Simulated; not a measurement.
# One shape, several levels: triplet C3O2

Aim: a comparison of 6 runs (UHF/STO-3G, UBHLYP/6-311+G**, UHSE06/6-311+G**, USVWN5/6-311+G**, UBCCD(T)/6-311+G**, UCCSD(T)/6-311+G**) of triplet C3O2. 

The results are computed with an electronic-structure code.

39 further runs of the same task are left out: 5 that didn't finish, 34 set aside as unsound or not needed.

**1. The molecule**

The species is C3O2 (5 atoms), meant as a triplet with charge 0. As SMILES of the parent species, `O=C=C=C=O`. Geometry: relaxed at PBE0-D4/def2-TZVP. That shape belongs to the parent species and isn't relaxed for this state.

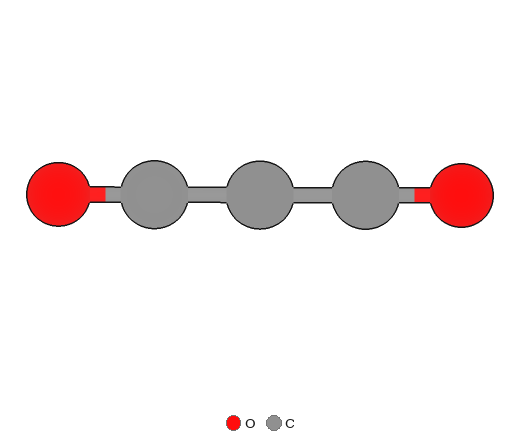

Viewed from a chosen angle; oxygen red, carbon grey.

**2. A single-point energy at UHF/STO-3G (run 1)**

in.yaml reads:

```yaml
crystal:
  periodic: [false, false, false]
  atoms:
    - symbol: O
      position_ang: [0.309400, -2.066800, 1.252900]
    - symbol: C
      position_ang: [0.166300, -1.090000, 0.652600]
    - symbol: C
      position_ang: [0.008600, -0.014800, -0.008100]
    - symbol: C
      position_ang: [-0.146600, 1.060500, -0.669200]
    - symbol: O
      position_ang: [-0.287900, 2.037500, -1.269700]
basis:
  gaussian:
    orbitals: STO-3G
accuracy: high
magnetization:
  spin_polarized: true
  initial_magnetization: 2
hamiltonian:
  xc: hf
output: {orbitals: {seedname: orbitals}}
```

On the command line:

```
dft run in.yaml --threads 1 --pin off --max-ram 3480MiB --events-out events.jsonl --progress --plain --runs-dir runs
```

What it wrote:

```text
Warning: RAYON_NUM_THREADS=1 ignored (pool sized by the plan → 1); use --threads N
Functional definition: HF
  name "HF"
  exchange = exact_x
  correlation = 0
454 factors; integrals over basis functions are off by at most 3.7e-8 eV
mean field evaluation 1: about -7061.2714 eV, gradient 2.4e1 eV
mean field evaluation 2: about -7061.3756 eV, gradient 2.4e1 eV
mean field evaluation 4: about -7065.4281 eV, gradient 3.5e0 eV
mean field evaluation 8: about -7065.9130 eV, gradient 2.2e-1 eV
mean field evaluation 16: about -7065.9107 eV, gradient 9.9e-3 eV
mean field evaluation 32: about -7065.9022 eV, gradient 7.8e-1 eV
mean field evaluation 64: about -7065.9039 eV, gradient 5.3e-1 eV
mean field evaluation 96: about -7065.9107 eV, gradient 5.0e-6 eV
mean field evaluation 128: about -7065.9107 eV, gradient 2.1e-3 eV
mean field evaluation 160: about -7065.9107 eV, gradient 6.5e-3 eV
mean field evaluation 192: about -7065.3238 eV, gradient 5.3e0 eV
mean field evaluation 224: about -7065.9107 eV, gradient 9.2e-7 eV
mean field evaluation 256: about -7065.8457 eV, gradient 1.8e-1 eV
mean field evaluation 288: about -7065.7782 eV, gradient 3.9e-2 eV
mean field evaluation 320: about -7065.9107 eV, gradient 3.9e-6 eV
mean field evaluation 352: about -7065.9253 eV, gradient 2.2e-1 eV
mean field evaluation 384: about -7063.3946 eV, gradient 1.9e1 eV
mean field -7065.91070985 eV, -259.6674291405 hartree, gradient 1.1e-8 eV, S^2 2.346110; 9 other end points of the search recorded, 0 dependent functions left out
reference -7065.91070985 eV, -259.6674291405 hartree; 18, 16 occupied and 7, 9 virtual orbitals, 454 factors
Total energy: -7065.91070985 eV, -259.6674291405 hartree
```

Run time: 3.9 s. Hardware: 1 thread of Arm Neoverse V2, shared host.

**3. The energy at UBHLYP/6-311+G(d,p) (run 2)**

molecule.yaml reads:

```yaml
crystal:
  periodic: [false, false, false]
  atoms:
    - symbol: O
      position_ang: [0.309400, -2.066800, 1.252900]
    - symbol: C
      position_ang: [0.166300, -1.090000, 0.652600]
    - symbol: C
      position_ang: [0.008600, -0.014800, -0.008100]
    - symbol: C
      position_ang: [-0.146600, 1.060500, -0.669200]
    - symbol: O
      position_ang: [-0.287900, 2.037500, -1.269700]
basis:
  gaussian:
    orbitals: 6-311+G_st__st_.json
output: {orbitals: {seedname: orbitals}}
accuracy: high
hamiltonian:
  xc: {name: BHLYP}
magnetization:
  spin_polarized: true
  initial_magnetization: 2
```

The basis set 6-311+G** is read from a file made from the Basis Set Exchange's data (not shown).

On the command line:

```
dft run molecule.yaml --threads 1 --pin off --max-ram 3480MiB --events-out events.jsonl --progress --plain --runs-dir runs
```

What it wrote:

```text
Warning: RAYON_NUM_THREADS=1 ignored (pool sized by the plan → 1); use --threads N
Functional definition: BHLYP
  name "BHLYP"
  parameter a = 0.5
  exchange = (1 - a)*b88_x + a*exact_x
  correlation = lyp_c
1715 factors; integrals over basis functions are off by at most 2.2e-8 eV
mean field evaluation 1: about -7194.5475 eV, gradient 2.7e1 eV
mean field evaluation 2: about -7194.7852 eV, gradient 2.8e1 eV
mean field evaluation 4: about -7197.1993 eV, gradient 1.6e0 eV
mean field evaluation 8: about -7197.3092 eV, gradient 1.9e-1 eV
mean field evaluation 16: about -7197.3103 eV, gradient 2.0e-3 eV
mean field evaluation 32: about -7197.5328 eV, gradient 5.6e-1 eV
mean field evaluation 64: about -7197.5618 eV, gradient 1.2e-4 eV
mean field evaluation 96: about -7197.5514 eV, gradient 8.7e-1 eV
mean field -7197.56180077 eV, -264.5055174956 hartree, gradient 1.6e-8 eV, S^2 2.012048; 4 other end points of the search recorded, 0 dependent functions left out
reference -7197.56182715 eV, -264.5055184651 hartree; 18, 16 occupied and 92, 94 virtual orbitals, 1715 factors
Total energy: -7197.56182715 eV, -264.5055184651 hartree
```

It took 3.4 min on 1 thread of Arm Neoverse V2, shared host; peak memory 0.44 GiB.

Runs 3 to 5 aren't shown in full; the table further down has their settings and results.

**4. A single-point energy at UCCSD(T)/6-311+G(d,p) (run 6)**

run.yaml reads:

```yaml
basis:
  gaussian: {orbitals: 6-311+G_st__st_.json}
crystal:
  periodic: [false, false, false]
  atoms:
    - {symbol: O, position_ang: [0.309400, -2.066800, 1.252900]}
    - {symbol: C, position_ang: [0.166300, -1.090000, 0.652600]}
    - {symbol: C, position_ang: [0.008600, -0.014800, -0.008100]}
    - {symbol: C, position_ang: [-0.146600, 1.060500, -0.669200]}
    - {symbol: O, position_ang: [-0.287900, 2.037500, -1.269700]}
magnetization: {spin_polarized: true, initial_magnetization: 2}
correlation: {method: ccsd_t, frozen_orbitals: {C: 1, O: 1}}
accuracy: high
scf: {omitted_lower_state_checks: [cluster_reference, increment]}
```

The basis set 6-311+G** is read from a file made from the Basis Set Exchange's data (not shown).

On the command line:

```
dft run run.yaml --threads 1 --pin off --max-ram 3480MiB --events-out events.jsonl --progress --plain --runs-dir runs
```

What it wrote:

```text
Warning: RAYON_NUM_THREADS=1 ignored (pool sized by the plan → 1); use --threads N
Functional definition: HF
  name "HF"
  exchange = exact_x
  correlation = 0
these checks for a lower state are left out or cut short: cluster_reference, increment
1715 factors; integrals over basis functions are off by at most 2.2e-8 eV
mean field evaluation 1: about -7159.5691 eV, gradient 2.4e1 eV
mean field evaluation 2: about -7159.5752 eV, gradient 2.4e1 eV
mean field evaluation 4: about -7162.3360 eV, gradient 4.2e0 eV
mean field evaluation 8: about -7162.5288 eV, gradient 3.4e-1 eV
mean field evaluation 16: about -7162.5379 eV, gradient 8.9e-3 eV
mean field evaluation 32: about -7162.5670 eV, gradient 1.3e0 eV
mean field evaluation 64: about -7162.6889 eV, gradient 1.4e-3 eV
mean field evaluation 96: about -7162.6700 eV, gradient 1.3e0 eV
mean field evaluation 128: about -7162.6865 eV, gradient 7.8e-2 eV
mean field evaluation 160: about -7162.5380 eV, gradient 1.2e-1 eV
mean field evaluation 192: about -7162.6889 eV, gradient 1.4e-3 eV
mean field evaluation 224: about -7162.6889 eV, gradient 6.9e-3 eV
mean field -7162.68894404 eV, -263.2239636484 hartree, gradient 9.1e-10 eV, S^2 2.032201; 9 other end points of the search recorded, 0 dependent functions left out
5 core orbitals not correlated: weight in the atoms' cores, before any rotation towards them, 1.000 or more for the frozen orbitals, at most 0.000 for the correlated occupied ones
reference -7162.68894404 eV, -263.2239636484 hartree; 13, 11 occupied and 92, 94 virtual orbitals, 1715 factors
second order -19.83574164 eV of doubles, -0.00000000 eV of singles
cycle   1  -19.22530570 eV  change    6.1e-1 eV  update   1.5e-1
cycle   2  -19.91981356 eV  change   -6.9e-1 eV  update   5.3e-2
cycle   3  -20.12148351 eV  change   -2.0e-1 eV  update   3.1e-2
cycle   4  -20.11986473 eV  change    1.6e-3 eV  update   9.7e-3
cycle   5  -20.11378245 eV  change    6.1e-3 eV  update   4.6e-3
cycle   6  -20.11529684 eV  change   -1.5e-3 eV  update   1.6e-3
cycle   7  -20.11542988 eV  change   -1.3e-4 eV  update   9.1e-4
cycle   8  -20.11542895 eV  change    9.2e-7 eV  update   3.7e-4
cycle   9  -20.11558108 eV  change   -1.5e-4 eV  update   1.8e-4
cycle  10  -20.11547708 eV  change    1.0e-4 eV  update   6.6e-5
cycle  11  -20.11546024 eV  change    1.7e-5 eV  update   3.1e-5
cycle  12  -20.11548335 eV  change   -2.3e-5 eV  update   1.4e-5
cycle  13  -20.11547758 eV  change    5.8e-6 eV  update   5.4e-6
cycle  14  -20.11548708 eV  change   -9.5e-6 eV  update   2.6e-6
cycle  15  -20.11548640 eV  change    6.8e-7 eV  update   1.2e-6
cycle  16  -20.11548557 eV  change    8.2e-7 eV  update   6.4e-7
cycle  17  -20.11548589 eV  change   -3.2e-7 eV  update   3.1e-7
cycle  18  -20.11548596 eV  change   -7.0e-8 eV  update   1.6e-7
cycle  19  -20.11548606 eV  change   -1.0e-7 eV  update   7.9e-8
cycle  20  -20.11548611 eV  change   -4.8e-8 eV  update   4.0e-8
cycle  21  -20.11548566 eV  change    4.5e-7 eV  update   1.1e-7
cycle  22  -20.11548572 eV  change   -5.9e-8 eV  update   3.5e-8
cycle  23  -20.11548569 eV  change    2.9e-8 eV  update   1.4e-8
cycle  24  -20.11548569 eV  change    4.0e-9 eV  update   6.9e-9
cycle  25  -20.11548568 eV  change    5.1e-9 eV  update   4.0e-9
cycle  26  -20.11548568 eV  change    1.4e-9 eV  update   2.9e-9
perturbative correction -0.97113066 eV, -0.0356883935 hartree
Total energy: -7183.77556038 eV, -263.9988825059 hartree
Checks for a lower state left out: cluster_reference, increment
```

Wall time 4.8 min (1 thread of Arm Neoverse V2, shared host); peak memory 2 GiB.

**5. All runs side by side**

```tsv
run	level	frozen core orbitals	energy (Eh)	HOMO energy (eV)	⟨S²⟩	wall time
1	UHF/STO-3G	–	-259.667429	-4.21	2.346	3.9 s
2	UBHLYP/6-311+G**	–	-264.505518	-5.55	2.012	3.4 min
3	UHSE06/6-311+G**	–	-264.346279	-4.01	2.006	3.9 min
4	USVWN5/6-311+G**	–	-262.568803	-3.30	2.001	1.9 min
5	UBCCD(T)/6-311+G**	5	-263.999491	–	2.032	5.1 min
6	UCCSD(T)/6-311+G**	5	-263.998883	–	2.032	4.8 min
```

**6. What came out**

| quantity | value |
| --- | --- |
| run 6: total energy | -263.99888 Eh |
| run 6: correlation energy (5 core orbitals frozen) | -774.9 mEh |
| run 6: (T) correction | -35.69 mEh |
| run 6: ⟨S²⟩ of the reference determinant | 2.032 |
| run 6: T1 diagnostic | 0.025 |

What this shows: Totals of different functionals can't be ranked against each other. In run 1 the basis is minimal, so the values are rough. Spin contamination of the reference: run 1 ⟨S²⟩ = 2.35. All runs together took 19 min, the longest 5.1 min.
